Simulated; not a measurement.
## Electronic structure of NH3···NH3 (SMILES N.N) in real space

Input

```
crystal:
  periodic: [false, false, false]
  atoms:
    - {symbol: N, position_ang: [0.277188, -0.022749, -1.742056]}
    - {symbol: H, position_ang: [-0.030148, -0.894482, -2.155904]}
    - {symbol: H, position_ang: [-0.020901, -0.028115, -0.767761]}
    - {symbol: H, position_ang: [-0.234225, 0.715871, -2.209518]}
    - {symbol: N, position_ang: [-0.078835, 0.038270, 1.451928]}
    - {symbol: H, position_ang: [-0.316867, -0.796076, 1.973846]}
    - {symbol: H, position_ang: [0.923048, 0.166299, 1.529823]}
    - {symbol: H, position_ang: [-0.519259, 0.820881, 1.919643]}
basis:
  gaussian: {orbitals: "def2-TZVPPD.json"}
hamiltonian: {xc: pbe0, dispersion: d4}
output: {orbitals: {seedname: orbitals}}
```

Launched as:

```sh
dft run in.yaml --threads 2 --pin off --events-out ev --progress --plain --max-ram 5222MiB
```

Geometry: PBE0-D4/def2-TZVP.

Theory: RKS PBE0-D4/def2-TZVPPD.

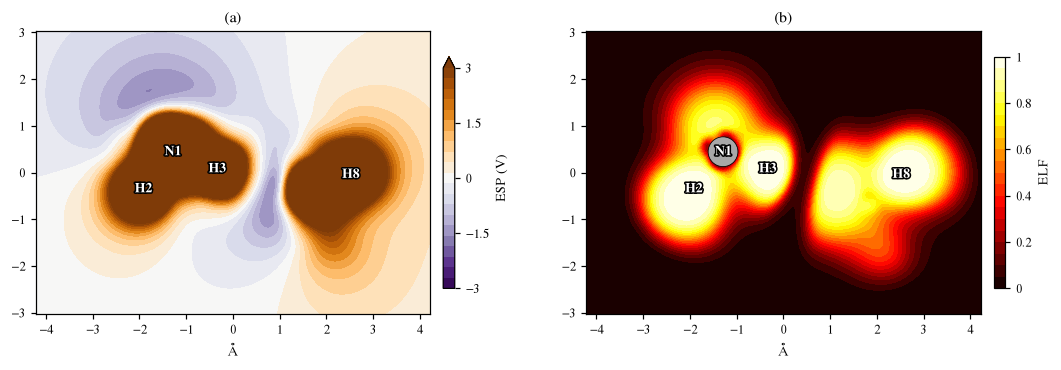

Figure 1. (a) molecular electrostatic potential; (b) ELF on the plane of atoms H2, N1 and H3. Grey discs cover the atomic cores in the ELF map.

> What do the fields say about this system?

The plane passes through N and H nuclei.
N–H (1.01 Å): the ELF climbs to about 1 towards the hydrogen, as it does in any bond to H (a covalent bond by its length).
Outside the dense part of the complex the potential is most negative (−1.6 V) near N1.

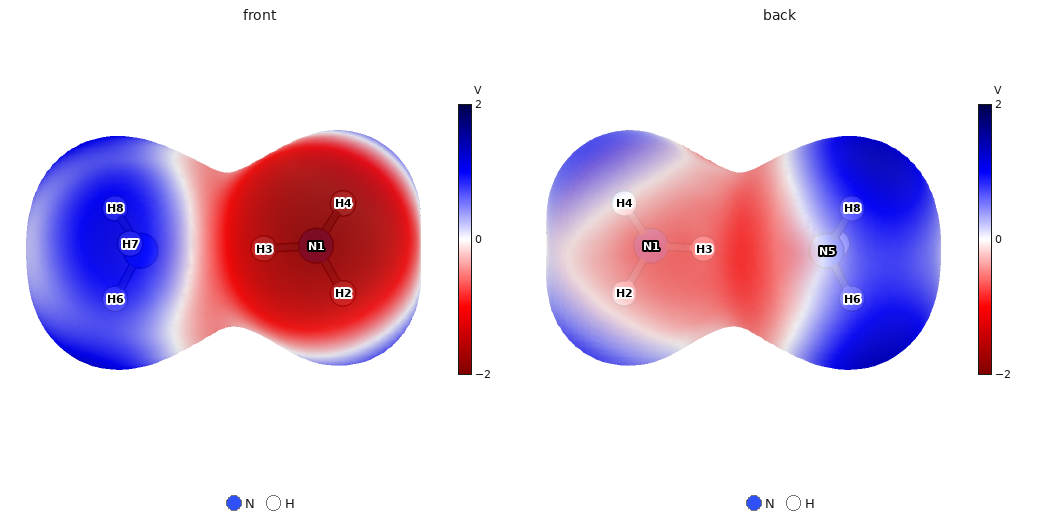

Figure 2. The molecular electrostatic potential painted on the density surface at 0.001 e/bohr³, seen from the front and from behind; red is negative and blue positive.

> Describe the electrostatic potential map.

The most negative region (about −1.9 V) lies over N1, the most positive (about +1.3 V) over H6 and H8. N1 is a likely acceptor of a hydrogen bond.

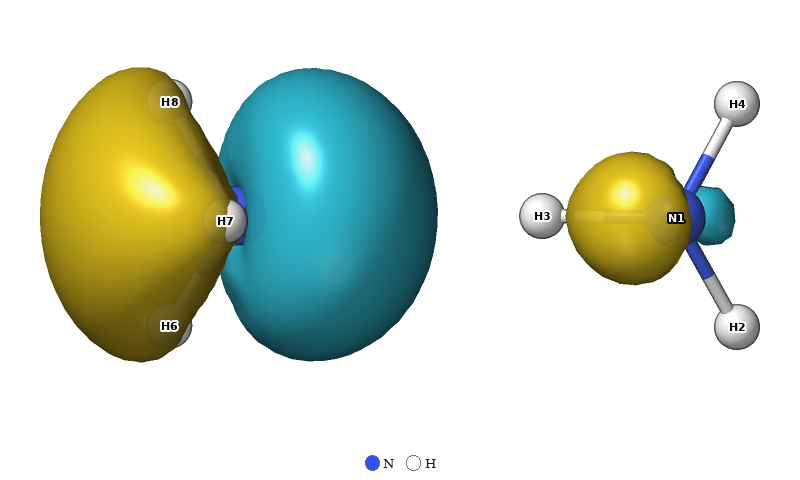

Figure 3. The HOMO−1 at ±0.15 Å⁻³ᐟ² (yellow and cyan are the two phases), seen across its widest extent.

> Describe this orbital and give its energy.

Its weight (Hirshfeld) is mainly on N5 (about 75 %), H6 (about 5 %) and H8 (about 5 %); largely a lone pair of N5. Its energy is −8.08 eV.

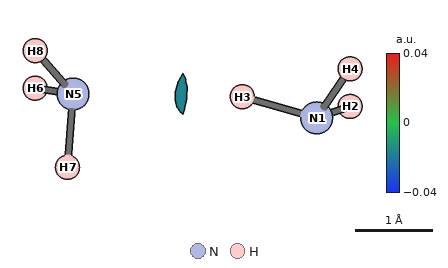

Figure 4. Non-covalent interaction (NCI) plot: the surface where the reduced density gradient is 0.4, for densities under 0.05 a.u., coloured by sign(λ₂)ρ; seen from one side.

> Identify the weak interactions.

H3···N5 (2.2 Å): a hydrogen bond (blue, attractive).

Run time: the PBE0-D4/def2-TZVPPD run behind this (8 atoms in its input) took 1.4 s on 2 threads of Arm Neoverse V2. The host was shared with other jobs. The program was a development build.
